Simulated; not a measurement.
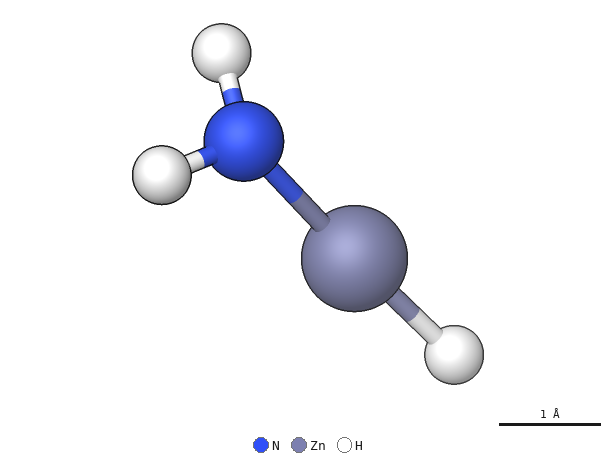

Figure made from data computed with an electronic-structure code.

The picture shows a molecular structure as a ball-and-stick model. Every bond is drawn as one stick, whatever its order.

What does the picture show?

The molecule is H3NZn. Its SMILES string is `[NH2][ZnH]`. Coordination, clear cases only: 1 Zn linear.

Timing: the PBE0-D4/def2-TZVP relaxation behind this (5 atoms in its input) took 15 s (wall time) on 2 threads (processor not recorded). The program was a development build.
